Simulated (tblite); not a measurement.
# Energy and gradient calculation of CH6B2O

System: CH6B2O, multiplicity 3.
Method: GFN1-xTB, U-SCC (tblite 0.8.0).

The geometry is that of the parent species in another charge or spin state. The geometry comes from this level: PBE0-D4/def2-TZVP.

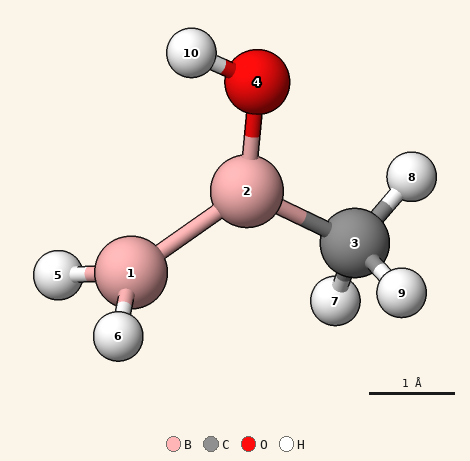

*The structure (ball-and-stick view, seen at a tilt; atoms are numbered from 1 in the order of the input).*

Bond lengths as drawn: B–B 1.68 Å, B–C 1.58 Å, B–H 1.20 Å, B–O 1.37 Å, C–H 1.09 to 1.10 Å and H–O 0.96 Å.

Results in brief

| quantity | value |
| --- | --- |
| outcome | converged |
| total energy | −12.746682 hartree |
| largest force | 1.432 eV/Å |
| dipole moment | 1.50 D |
| hardware | 1 thread of Intel Xeon @ 2.70GHz, 189 GiB of memory available, shared host |
| peak memory | 0.067 GiB |

Input (script.py)
```python
import json
import numpy as np
from ase import Atom, Atoms
from tblite.ase import TBLite
from ase.units import Hartree
from ase.units import Debye

system = Atoms([
    Atom("B", (-1.157400, 0.826800, -0.622100)),
    Atom("B", (0.289400, 0.045900, -0.271000)),
    Atom("C", (0.377300, -0.834700, 1.032200)),
    Atom("O", (1.432600, 0.117800, -1.017900)),
    Atom("H", (-2.010400, 0.312100, -1.292200)),
    Atom("H", (-1.440400, 1.898900, -0.162200)),
    Atom("H", (-0.546500, -1.371000, 1.265900)),
    Atom("H", (1.200400, -1.552500, 0.975700)),
    Atom("H", (0.572700, -0.174500, 1.886700)),
    Atom("H", (1.365300, 0.679800, -1.792300)),
])
start = system.get_positions()

system.calc = TBLite(
    method="GFN1-xTB",
    charge=0,
    multiplicity=3,
    accuracy=0.1,
    spin_polarization=1.0,
)
print(f"E: {system.get_potential_energy() / Hartree:.6f} Eh")
print(f"Dipole: {np.linalg.norm(system.get_dipole_moment()) / Debye:.4f} D")
for a, q in zip(system, system.get_charges()):
    print(f"{a.symbol}{a.index + 1} {q:+.4f}")
print("Forces (eV/angstrom):")
for a, F in zip(system, system.get_forces()):
    print(f"{a.symbol:<2} {F[0]:11.6f} {F[1]:11.6f} {F[2]:11.6f}")
json.dump(dict(energy=system.get_potential_energy(), forces=system.get_forces().tolist(), dipole=system.get_dipole_moment().tolist(), charges=system.get_charges().tolist(),
               symbols=system.get_chemical_symbols(), start=start.tolist(), final=system.positions.tolist()), open("results.json", "w"))
```

Command:
```bash
python script.py
```

What the program printed
```
------------------------------------------------------------
  cycle        total energy    energy error   density error
------------------------------------------------------------
      1     -12.64762741660  -1.2780556E+01   4.9235428E-01
      2     -12.74211816247  -9.4490746E-02   2.8181129E-01
      3     -12.74272660944  -6.0844697E-04   6.6538156E-02
      4     -12.74463203400  -1.9054246E-03   2.3597907E-02
      5     -12.74664872659  -2.0166926E-03   7.0840730E-03
      6     -12.74667002003  -2.1293444E-05   2.7722006E-03
      7     -12.74667389125  -3.8712165E-06   1.6597096E-03
      8     -12.74668170953  -7.8182813E-06   1.6315170E-04
      9     -12.74668170554   3.9836809E-09   1.0609871E-04
     10     -12.74668174334  -3.7793619E-08   2.4871734E-05
     11     -12.74668174502  -1.6854109E-09   1.2583498E-05
     12     -12.74668174565  -6.2325256E-10   1.6216113E-06
------------------------------------------------------------

 total:                                   0.012 sec
E: -12.746682 Eh
Dipole: 1.4965 D
B1 -0.2919
B2 +0.4685
C3 -0.1505
O4 -0.5252
H5 -0.0077
H6 -0.0091
H7 +0.0434
H8 +0.0591
H9 +0.0554
H10 +0.3581
Forces (eV/angstrom):
B    -1.044914    0.637023   -0.383466
B     1.022536   -0.333093   -0.197772
C    -0.208817   -0.106501    0.685626
O    -1.369980    0.247346    0.333550
H     0.696566   -0.420993    0.016371
H     0.725512   -0.279490    0.244805
H     0.127510    0.114723   -0.152111
H    -0.090129    0.131914   -0.175600
H    -0.028533   -0.049645   -0.183913
H     0.170248    0.058718   -0.187489
```

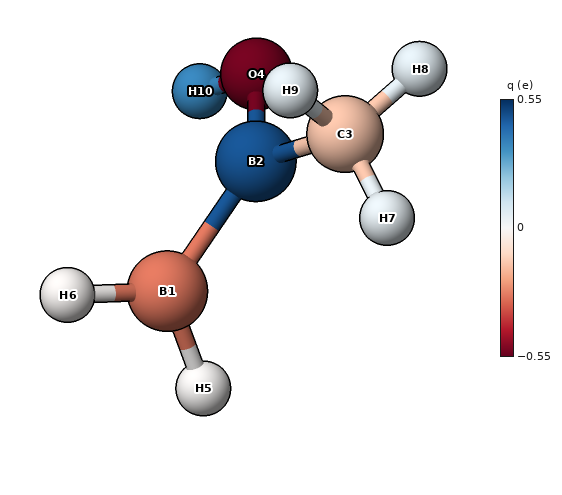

*Mulliken charges, as the colour of each atom (ball-and-stick view, seen at a tilt; atoms are numbered from 1 in the order of the input).*

By element: B −0.29 to +0.47, C −0.15, O −0.53 and H −0.01 to +0.36 e.

Cost: the tblite run behind this (10 atoms in its input) took 0.39 s on one thread of Intel Xeon at 2.7 GHz. The machine was shared with other jobs, which can slow a run.
